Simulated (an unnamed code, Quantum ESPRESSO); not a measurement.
# Band line-up of the Si/ZnS(110) superlattice, 5 + 5 layers, a = 5.351 Å, part 5 of 7

Aim: valence and conduction offsets of the Si/ZnS(110) superlattice, 5 + 5 layers, a = 5.351 Å from the line-up of mean potentials.

Quantum ESPRESSO 7.5; plane-wave DFT, LDA, GBRV ultrasoft pseudopotentials; cross-check by the unnamed code with PAW datasets.

So far. Step 3 (SCF with pw.x of bulk Si): The run needed 7 iterations to bring the estimated error under 1e-07 Ry.

### 11. SCF with pw.x of the superlattice

The superlattice gives the step of the mean potential between the two crystals; (110) layers are neutral, so no field builds up.

System of this step: Si/ZnS(110) superlattice, 5 + 5 layers, a = 5.351 Å. The cell holds 20 atoms: 10 Si, 5 Zn and 5 S. Its edges and angles: a = 5.351 Å, b = 3.784 Å, c = 18.919 Å, α = 90.0°, β = 90.0°, γ = 90.0°. Regions: Si, 10 atoms (10 Si); ZnS, 10 atoms (5 Zn and 5 S). The structure's axis is c.

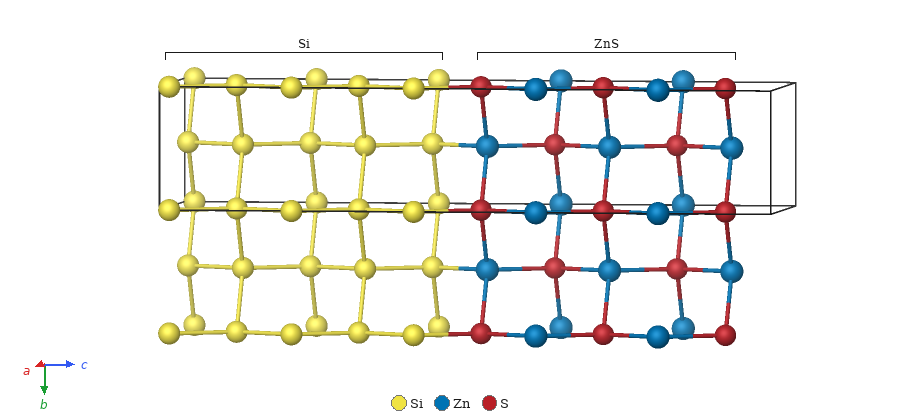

The cell of this step (silicon yellow, zinc blue, sulfur red). 1×2×1 cells are drawn. Some periodic images of atoms are drawn too.

Input file ab.in:

```
&control
  prefix = 'ab'
  outdir = './out'
  pseudo_dir = './pseudo'
  calculation = 'scf'
  tprnfor = .true.
/
&system
  ibrav = 0
  nat = 20
  ntyp = 3
  ecutwfc = 40
  ecutrho = 200
  occupations = 'smearing'
  smearing = 'fd'
  degauss = 0.002
/
&electrons
  conv_thr = 1e-07
  mixing_beta = 0.5
  electron_maxstep = 120
/
ATOMIC_SPECIES
  Si  28.0850  si_lda_v1.uspp.F.UPF
  Zn  65.3800  zn_lda_v1.uspp.F.UPF
  S   32.0600  s_lda_v1.4.uspp.F.UPF
CELL_PARAMETERS angstrom
  5.35100000000000 0.00000000000000 0.00000000000000
  0.00000000000000 3.78372838610000 0.00000000000000
  0.00000000000000 0.00000000000000 18.91864193060000
ATOMIC_POSITIONS crystal
  Si  0.000000000000 0.000000000000 0.000000000000
  Si  0.250000000000 0.500000000000 0.000000000000
  Si  0.500000000000 0.500000000000 0.100000000000
  Si  0.750000000000 0.000000000000 0.100000000000
  Si  0.000000000000 0.000000000000 0.200000000000
  Si  0.250000000000 0.500000000000 0.200000000000
  Si  0.500000000000 0.500000000000 0.300000000000
  Si  0.750000000000 0.000000000000 0.300000000000
  Si  0.000000000000 0.000000000000 0.400000000000
  Si  0.250000000000 0.500000000000 0.400000000000
  Zn  0.500000000000 0.500000000000 0.500000000000
  S   0.750000000000 0.000000000000 0.500000000000
  Zn  0.000000000000 0.000000000000 0.600000000000
  S   0.250000000000 0.500000000000 0.600000000000
  Zn  0.500000000000 0.500000000000 0.700000000000
  S   0.750000000000 0.000000000000 0.700000000000
  Zn  0.000000000000 0.000000000000 0.800000000000
  S   0.250000000000 0.500000000000 0.800000000000
  Zn  0.500000000000 0.500000000000 0.900000000000
  S   0.750000000000 0.000000000000 0.900000000000
K_POINTS automatic
  6 8 1 0 0 0
```

Run with:

```bash
$ OMP_NUM_THREADS=1 mpirun -n 4 pw.x -nk 2 -in ab.in > ab.out
```

The program printed:

```text
[banner, memory and clock lines left out]
Program PWSCF v.7.5 starts

          URL

     Message from routine setup:
     using ibrav=0 with symmetry is DISCOURAGED, use correct ibrav instead

     bravais-lattice index     =            0
     lattice parameter (alat)  =      10.1119  a.u.
     unit-cell volume          =    2584.8864 (a.u.)^3
     number of atoms/cell      =           20
     number of atomic types    =            3
     number of electrons       =       170.00
     number of Kohn-Sham states=          102
     kinetic-energy cutoff     =      40.0000  Ry
     charge density cutoff     =     200.0000  Ry
     scf convergence threshold =      1.0E-07
     mixing beta               =       0.5000
     number of iterations used =            8  plain     mixing
     Exchange-correlation=  SLA  PZ   NOGX NOGC
                           (   1   1   0   0   0   0   0)

     celldm(1)=  10.111924  celldm(2)=   0.000000  celldm(3)=   0.000000
     celldm(4)=   0.000000  celldm(5)=   0.000000  celldm(6)=   0.000000

     crystal axes: (cart. coord. in units of alat)
               a(1) = (   1.000000   0.000000   0.000000 )
               a(2) = (   0.000000   0.707107   0.000000 )
               a(3) = (   0.000000   0.000000   3.535534 )

     reciprocal axes: (cart. coord. in units 2 pi/alat)
               b(1) = (  1.000000  0.000000  0.000000 )
               b(2) = (  0.000000  1.414214  0.000000 )
               b(3) = (  0.000000  0.000000  0.282843 )

     PseudoPot. # 1 for Si read from file:
     ./pseudo/si_lda_v1.uspp.F.UPF
     Pseudo is Ultrasoft + core correction, Zval =  4.0
     Generated by new atomic code, or converted to UPF format
     Using radial grid of  899 points,  6 beta functions with:
                l(1) =   0
                l(2) =   0
                l(3) =   1
                l(4) =   1
                l(5) =   2
                l(6) =   2
     Q(r) pseudized with  8 coefficients,  rinner =    0.900   0.900   0.900
                                                       0.900   0.900

     PseudoPot. # 2 for Zn read from file:
     ./pseudo/zn_lda_v1.uspp.F.UPF
     Pseudo is Ultrasoft, Zval = 20.0
     Generated by new atomic code, or converted to UPF format
     Using radial grid of  943 points,  6 beta functions with:
                l(1) =   0
                l(2) =   0
                l(3) =   1
                l(4) =   1
                l(5) =   2
                l(6) =   2
     Q(r) pseudized with  8 coefficients,  rinner =    1.100   1.100   1.100
                                                       1.100   1.100

     PseudoPot. # 3 for S  read from file:
     ./pseudo/s_lda_v1.4.uspp.F.UPF
     Pseudo is Ultrasoft + core correction, Zval =  6.0
     Generated by new atomic code, or converted to UPF format
     Using radial grid of  907 points,  6 beta functions with:
                l(1) =   0
                l(2) =   0
                l(3) =   1
                l(4) =   1
                l(5) =   2
                l(6) =   2
     Q(r) pseudized with  8 coefficients,  rinner =    1.300   1.300   1.300
                                                       1.300   1.300

     atomic species   valence    mass     pseudopotential
     Si                4.00    28.08500     Si( 1.00)
     Zn               20.00    65.38000     Zn( 1.00)
     S                 6.00    32.06000     S ( 1.00)

      2 Sym. Ops. (no inversion) found

   Cartesian axes

     site n.     atom                  positions (alat units)
         1        Si     tau(   1) = (   0.0000000   0.0000000   0.0000000  )
         2        Si     tau(   2) = (   0.2500000   0.3535534   0.0000000  )
         3        Si     tau(   3) = (   0.5000000   0.3535534   0.3535534  )
         4        Si     tau(   4) = (   0.7500000   0.0000000   0.3535534  )
         5        Si     tau(   5) = (   0.0000000   0.0000000   0.7071068  )
         6        Si     tau(   6) = (   0.2500000   0.3535534   0.7071068  )
         7        Si     tau(   7) = (   0.5000000   0.3535534   1.0606602  )
         8        Si     tau(   8) = (   0.7500000   0.0000000   1.0606602  )
         9        Si     tau(   9) = (   0.0000000   0.0000000   1.4142136  )
        10        Si     tau(  10) = (   0.2500000   0.3535534   1.4142136  )
        11        Zn     tau(  11) = (   0.5000000   0.3535534   1.7677670  )
        12        S      tau(  12) = (   0.7500000   0.0000000   1.7677670  )
        13        Zn     tau(  13) = (   0.0000000   0.0000000   2.1213203  )
        14        S      tau(  14) = (   0.2500000   0.3535534   2.1213203  )
        15        Zn     tau(  15) = (   0.5000000   0.3535534   2.4748737  )
        16        S      tau(  16) = (   0.7500000   0.0000000   2.4748737  )
        17        Zn     tau(  17) = (   0.0000000   0.0000000   2.8284271  )
        18        S      tau(  18) = (   0.2500000   0.3535534   2.8284271  )
        19        Zn     tau(  19) = (   0.5000000   0.3535534   3.1819805  )
        20        S      tau(  20) = (   0.7500000   0.0000000   3.1819805  )

     number of k points=    20  Fermi-Dirac smearing, width (Ry)=  0.0020
                       cart. coord. in units 2pi/alat
        k(    1) = (   0.0000000   0.0000000   0.0000000), wk =   0.0416667
        k(    2) = (   0.0000000   0.1767767   0.0000000), wk =   0.0833333
        k(    3) = (   0.0000000   0.3535534   0.0000000), wk =   0.0833333
        k(    4) = (   0.0000000   0.5303301   0.0000000), wk =   0.0833333
        k(    5) = (   0.0000000  -0.7071068   0.0000000), wk =   0.0416667
        k(    6) = (   0.1666667   0.0000000   0.0000000), wk =   0.0833333
        k(    7) = (   0.1666667   0.1767767   0.0000000), wk =   0.1666667
        k(    8) = (   0.1666667   0.3535534   0.0000000), wk =   0.1666667
        k(    9) = (   0.1666667   0.5303301   0.0000000), wk =   0.1666667
        k(   10) = (   0.1666667  -0.7071068   0.0000000), wk =   0.0833333
        k(   11) = (   0.3333333   0.0000000   0.0000000), wk =   0.0833333
        k(   12) = (   0.3333333   0.1767767   0.0000000), wk =   0.1666667
        k(   13) = (   0.3333333   0.3535534   0.0000000), wk =   0.1666667
        k(   14) = (   0.3333333   0.5303301   0.0000000), wk =   0.1666667
        k(   15) = (   0.3333333  -0.7071068   0.0000000), wk =   0.0833333
        k(   16) = (  -0.5000000   0.0000000   0.0000000), wk =   0.0416667
        k(   17) = (  -0.5000000   0.1767767   0.0000000), wk =   0.0833333
        k(   18) = (  -0.5000000   0.3535534   0.0000000), wk =   0.0833333
[...]
-0.1892  -0.1181  -0.1112  -0.0697  -0.0673  -0.0588  -0.0085   0.0033
     0.0395   0.0680   0.0827   0.1406   0.1483   0.2023   0.2483   0.3360
     0.4137   0.4813   0.5729   0.6719   0.8953   0.9696   1.0907   1.1089
     1.3592   2.5761   2.7638   3.0567   3.1466   3.3367   3.6068   3.8198
     3.9450   3.9536   3.9743   4.2098   4.4239   4.5323   4.5690   5.1145
     5.2106   5.2186   5.3754   5.8655   6.5944   8.5385   9.0723   9.4290
     9.4434   9.4787   9.6909   9.9062  10.0125  10.2669  10.3471  10.8713
    10.9620  11.2334  11.2847  11.3164  11.3304  11.6618

          k =-0.5000 0.0000 0.0000 ( 11016 PWs)   bands (ev):

  -118.2165-118.2161-118.1177-118.0517-118.0511 -72.8552 -72.8548 -72.8476
   -72.8472 -72.8444 -72.8440 -72.7543 -72.7499 -72.7473 -72.6855 -72.6849
   -72.6757 -72.6751 -72.6664 -72.6659  -6.9777  -6.9413  -6.5318  -6.4878
    -6.3313  -3.6270  -3.5524  -3.0907  -2.9352  -2.6323  -0.5717  -0.5227
    -0.4637  -0.4467  -0.4377  -0.4363  -0.4087  -0.3856  -0.3587  -0.3128
    -0.3058  -0.2949  -0.2584  -0.1883  -0.1058  -0.0498  -0.0193  -0.0147
    -0.0029   0.0088   0.0468   0.0697   0.0809   0.1230   0.1249   0.4417
     0.5261   0.8325   0.9310   2.0399   2.2198   2.5364   2.5404   3.5575
     3.5677   4.2818   4.4986   4.5418   4.6417   4.6825   4.8482   4.9233
     4.9317   4.9412   5.0459   5.4633   5.5161   5.5384   5.6606   5.6919
     5.8784   5.9099   6.0892   6.2727   6.4433   8.3399   8.7306   8.8480
     9.2199   9.2763   9.4073   9.5436   9.9255  10.0685  10.2297  10.2503
    10.5058  10.7143  10.8043  10.9757  11.0614  11.0666

          k =-0.5000 0.1768 0.0000 ( 11004 PWs)   bands (ev):

  -118.2165-118.2161-118.1177-118.0517-118.0511 -72.8552 -72.8548 -72.8476
   -72.8472 -72.8444 -72.8440 -72.7543 -72.7499 -72.7473 -72.6855 -72.6849
   -72.6757 -72.6751 -72.6664 -72.6659  -6.9268  -6.8915  -6.4786  -6.4383
    -6.2814  -3.4984  -3.4217  -2.9565  -2.8024  -2.4928  -0.5375  -0.4858
    -0.4473  -0.4341  -0.4323  -0.4300  -0.3979  -0.3814  -0.3263  -0.3182
    -0.3063  -0.2869  -0.2379  -0.1834  -0.1007  -0.0682  -0.0210   0.0020
     0.0022   0.0048   0.0445   0.0763   0.0862   0.1019   0.1210   0.5469
     0.6083   0.9051   1.0081   2.0482   2.2187   2.4615   2.4982   3.0744
     3.1464   3.8615   3.8870   4.1984   4.2225   4.2810   4.3171   4.6491
     4.7065   4.8021   4.8252   4.9400   5.0250   5.1134   5.2829   5.5119
     5.7327   5.9132   6.0208   6.4278   6.5702   8.7183   9.1940   9.5279
     9.8141   9.8332   9.9437  10.3180  10.4317  10.4427  10.5865  10.7559
    10.7839  10.8976  10.9246  11.0443  11.1335  11.1492

          k =-0.5000 0.3536 0.0000 ( 11054 PWs)   bands (ev):

  -118.2165-118.2161-118.1177-118.0517-118.0511 -72.8552 -72.8548 -72.8476
   -72.8472 -72.8444 -72.8440 -72.7543 -72.7499 -72.7473 -72.6855 -72.6849
   -72.6757 -72.6751 -72.6664 -72.6659  -6.7982  -6.7658  -6.3442  -6.3136
    -6.1557  -3.1310  -3.0466  -2.5682  -2.4183  -2.0830  -0.4608  -0.4422
    -0.4207  -0.4136  -0.3997  -0.3811  -0.3707  -0.3420  -0.3318  -0.2865
    -0.2551  -0.2297  -0.1938  -0.1583  -0.0997  -0.0612  -0.0334  -0.0048
     0.0143   0.0214   0.0687   0.0799   0.0822   0.1073   0.1315   0.7380
     0.7594   1.0465   1.2018   1.7380   1.8909   1.9153   2.0387   2.0506
     2.0910   3.0650   3.1422   3.2537   3.4200   3.5730   3.6364   3.7805
     3.9208   4.4126   4.6895   4.7712   4.8122   4.9385   4.9492   5.4729
     5.6625   5.6669   5.8159   6.3724   6.5859   8.8560   9.4072   9.9781
     9.9911  10.0056  10.1564  10.2701  10.6191  10.6414  10.6808  11.0502
    11.1896  11.3053  11.3116  11.5698  11.8581  11.9879

          k =-0.5000 0.5303 0.0000 ( 11070 PWs)   bands (ev):

  -118.2165-118.2161-118.1177-118.0517-118.0511 -72.8552 -72.8548 -72.8476
   -72.8472 -72.8444 -72.8440 -72.7544 -72.7499 -72.7473 -72.6855 -72.6850
   -72.6757 -72.6751 -72.6664 -72.6659  -6.6607  -6.6314  -6.1998  -6.1804
    -6.0216  -2.6162  -2.5135  -1.9986  -1.8581  -1.4413  -0.4455  -0.4256
    -0.4071  -0.3922  -0.3878  -0.3679  -0.3579  -0.3080  -0.2513  -0.1959
    -0.1600  -0.1489  -0.1062  -0.0864  -0.0776  -0.0521  -0.0264   0.0106
     0.0263   0.0403   0.0708   0.0769   0.1189   0.1811   0.1905   0.6175
     0.6183   0.7620   0.7983   0.9002   1.0961   1.1800   1.2016   1.2704
     1.3966   2.5140   2.6639   2.8731   3.0472   3.1145   3.6039   3.8944
     3.9423   4.0586   4.2572   4.2634   4.5505   4.8337   5.0046   5.1684
     5.2462   5.6626   5.7853   6.1261   6.5918   8.5966   9.3709   9.6074
     9.9452  10.0870  10.0944  10.4290  10.6272  10.7161  10.7247  10.9391
    11.2258  11.2811  11.3904  11.6150  11.6915  11.7042

          k =-0.5000-0.7071 0.0000 ( 11080 PWs)   bands (ev):

  -118.2165-118.2161-118.1177-118.0517-118.0511 -72.8552 -72.8548 -72.8476
   -72.8472 -72.8444 -72.8440 -72.7544 -72.7499 -72.7472 -72.6855 -72.6850
   -72.6757 -72.6751 -72.6664 -72.6659  -6.6006  -6.5728  -6.1367  -6.1224
    -5.9632  -2.3018  -2.1795  -1.6041  -1.4913  -0.7745  -0.6570  -0.4461
    -0.4149  -0.4027  -0.3772  -0.3644  -0.3544  -0.2902  -0.2892  -0.2070
    -0.1688  -0.0835  -0.0589  -0.0539  -0.0381  -0.0281  -0.0179  -0.0037
     0.0649   0.0668   0.0748   0.1218   0.1879   0.2073   0.2395   0.3001
     0.3107   0.3455   0.3883   0.5613   0.6084   0.6975   0.8578   0.9984
     1.2792   2.4331   2.7488   2.9270   3.0324   3.2916   3.6637   3.7357
     3.7910   3.8571   3.8865   4.2952   4.5623   4.7605   4.7827   5.1260
     5.2657   5.3881   5.6947   6.1773   6.6249   8.3312   9.3552   9.4441
    10.0758  10.2843  10.4081  10.4510  10.4836  10.6491  10.8643  10.9710
    11.0106  11.2950  11.3017  11.3902  11.3934  11.6883

     the Fermi energy is     7.6247 ev

!    total energy              =   -2523.44905513 Ry
     estimated scf accuracy    <       0.00000005 Ry
     smearing contrib. (-TS)   =      -0.00000000 Ry
     internal energy E=F+TS    =   -2523.44905512 Ry

     The total energy is F=E-TS. E is the sum of the following terms:
     one-electron contribution =   -4428.01494199 Ry
     hartree contribution      =    2264.06903804 Ry
     xc contribution           =    -293.29545567 Ry
     ewald contribution        =     -66.20769550 Ry

     convergence has been achieved in  12 iterations

     Forces acting on atoms (cartesian axes, Ry/au):

     atom    1 type  1   force =    -0.00686340    0.00000000   -0.00509137
     atom    2 type  1   force =    -0.00412957    0.00000000   -0.01862876
     atom    3 type  1   force =    -0.01260235    0.00000000    0.00699892
     atom    4 type  1   force =    -0.01429755    0.00000000   -0.01126964
     atom    5 type  1   force =     0.00986536    0.00000000   -0.00001097
     atom    6 type  1   force =     0.00640688    0.00000000   -0.00001222
     atom    7 type  1   force =    -0.01260215    0.00000000   -0.00702506
     atom    8 type  1   force =    -0.01429672    0.00000000    0.01124553
     atom    9 type  1   force =    -0.00686115    0.00000000    0.00505956
     atom   10 type  1   force =    -0.00412646    0.00000000    0.01860275
     atom   11 type  2   force =    -0.01238643    0.00000000   -0.00699822
     atom   12 type  3   force =     0.03140999    0.00000000   -0.00726221
     atom   13 type  2   force =     0.00791955    0.00000000    0.00180277
     atom   14 type  3   force =     0.00597919    0.00000000    0.00952189
     atom   15 type  2   force =    -0.00592859    0.00000000    0.00018226
     atom   16 type  3   force =    -0.00030764    0.00000000   -0.00002651
     atom   17 type  2   force =     0.00784575    0.00000000   -0.00159266
     atom   18 type  3   force =     0.00598143    0.00000000   -0.00956983
     atom   19 type  2   force =    -0.01241865    0.00000000    0.00684117
     atom   20 type  3   force =     0.03141251    0.00000000    0.00723257

     Total force =     0.070643     Total SCF correction =     0.000879

     XML data file, charge density, pseudopotentials, collected wavefunctions

```

This step gave:

| Item | Value |
| --- | --- |
| free energy | -34333.2735 eV |
| Fermi energy | 7.625 eV |

The run needed 12 iterations to bring the estimated error under 1e-07 Ry; the largest force on any atom, held or free, is 0.83 eV/Å.

### 12. Potential by pp.x of the superlattice

Input file ab.pot.in:

```
&inputpp
  prefix = 'ab'
  outdir = './out'
  filplot = 'ab.pot.dat'
  plot_num = 11
/
```

Run with:

```bash
$ OMP_NUM_THREADS=1 mpirun -n 4 pp.x -in ab.pot.in > ab.pot.out
```

The program printed:

```text
[banner, memory and clock lines left out]
Program POST-PROC v.7.5 starts

          URL

     ./out/ab.save/

     IMPORTANT: XC functional enforced from input :
     Exchange-correlation= PZ
                           (   1   1   0   0   0   0   0)
     Any further DFT definition will be discarded
     Please, verify this is what you really want

     Calling punch_plot, plot_num =  11
     Writing data to file  ab.pot.dat
     Message from routine chdens:
     namelist plot not found or invalid, exiting
```

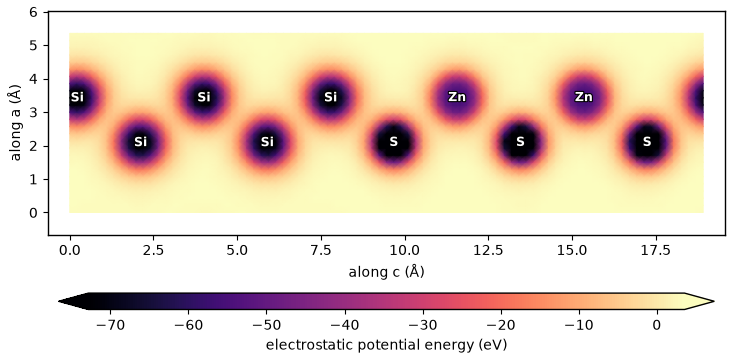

Electrostatic potential energy in the ca plane at fractional y = 0.000, with atoms of Si and S and Zn within 0.2 Å of it. With pseudopotentials it is smooth inside the atoms' cores, unlike the true potential. The map starts off the cell's origin, so that atoms lie inside it.

### 13. Planar and running averages of the superlattice

Input file ab.avg.in:

```
1
ab.pot.dat
1.0
200
3
7.1502103798
```

Run with:

```bash
$ OMP_NUM_THREADS=1 average.x < ab.avg.in > ab.avg.out
```

The program printed:

```text
[banner, memory and clock lines left out]
Program AVERAGE v.7.5 starts

          URL

     Reading header from file  ab.pot.dat
     Reading data from file  ab.pot.dat
     Output written to file avg.dat

[...]
```

This step gave:

| Item | Value |
| --- | --- |
| average.x's running mean in the Si layers, on the run's own zero | 2.161 eV |
| slope of the running mean in the Si layers | 1.23e-4 eV/Å |
| mean potential by an exact Fourier window in the Si layers, on the run's own zero | 2.161 eV |
| average.x's running mean in the ZnS layers, on the run's own zero | 2.754 eV |
| slope of the running mean in the ZnS layers | -5.80e-4 eV/Å |
| mean potential by an exact Fourier window in the ZnS layers, on the run's own zero | 2.754 eV |

Electrostatic potential energy of an electron; zero at the Fermi level; window 3.7837 Å. The potential energy, running mean by z:

| z (Å) | potential energy, running mean (eV) |
| --- | --- |
| 0 | -5.29 |
| 1 | -5.42 |
| 2 | -5.46 |
| 3 | -5.47 |
| 4 | -5.47 |
| 5 | -5.46 |
| 6 | -5.45 |
| 7 | -5.34 |
| 8 | -5.26 |
| 9 | -5.05 |
| 10 | -4.99 |
| 11 | -4.89 |
| 12 | -4.88 |
| 13 | -4.86 |
| 14 | -4.87 |
| 15 | -4.89 |
| 16 | -4.92 |
| 17 | -5.03 |
| 18 | -5.16 |

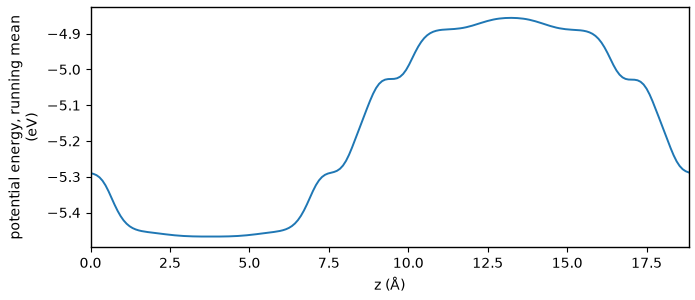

Potential energy, running mean against z.

(Continued in part 6 of 7.)

[Logs are printed without paths, hosts, clocks, repeated set-up lines and the standing remarks that a program may print on its own settings, such as how far it seeks lower states.]

[Hosts, paths, dates, database ids (printed as entryN), source tags and the programs' standing remarks are cut or masked in the printed files.]

[Maps of the electrostatic potential energy from the unnamed code leave out the sawtooth potential of an applied field or a dipole correction, so their vacuum need not be flat; planar profiles and work functions include it.]
